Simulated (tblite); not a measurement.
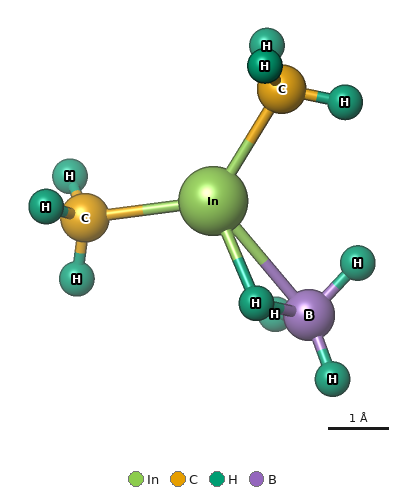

The structure (ball-and-stick view, seen at a tilt). Sticks mark near contacts. Bond lengths as drawn: B–H 1.18 to 1.32 Å, B–In 2.54 Å, C–H 1.09 Å, C–In 2.24 to 2.25 Å and H–In 1.93 Å.

**Relaxed scan of C2H10BIn**

- system: C2H10BIn (InMe2(k2-BH4))
- method: GFN2-xTB relaxed scan under a harmonic restraint, gas phase (tblite 0.8.0)

**Log**
```
point  coordinate     E/eV
  0      0.149     -320.08582
  1      0.300     -320.09880
  2      0.455     -320.12676
  3      0.604     -320.14687
  4      0.755     -320.16352
  5      0.905     -320.18064
  6      1.053     -320.18786
  7      1.204     -320.19295
```

This output came from the following input.

**Input**
```
{"job": {"xc": "GFN2-xTB", "basis": "xTB", "coordinate": [["d", [12, 0], 1], ["d", [10, 0], -1]], "kind": "drive"}, "charge": 0, "multiplicity": 1}
In     0.313414     0.004078     0.160110
C     -0.314616    -0.563650     2.235920
H     -0.243216    -1.647214     2.325265
H     -1.340842    -0.242369     2.396464
H      0.342529    -0.093394     2.965331
C      2.059772    -0.697870    -1.068329
H      1.911241    -0.377620    -2.098064
H      2.119140    -1.784250    -1.024186
H      2.985420    -0.273710    -0.683365
B     -1.624686     1.097378    -1.065831
H     -2.217462     0.805140    -0.065860
H     -2.050103     2.045926    -1.627777
H     -1.473370     0.148311    -1.802183
H     -0.445429     1.554362    -0.692544
```

The first line tells a small driver script what to run in tblite; the rest is the geometry in Å.

Launched with:
```bash
OMP_NUM_THREADS=1 python <driver script> task.json out
```

**Key numbers**

| quantity | value |
| --- | --- |
| outcome | converged |
| hardware | 1 CPU thread, shared host |
| wall time | 1 s |
| peak memory | 0.18 GiB |

Hardware used: one thread of Arm Neoverse V1. The machine was shared with other jobs.
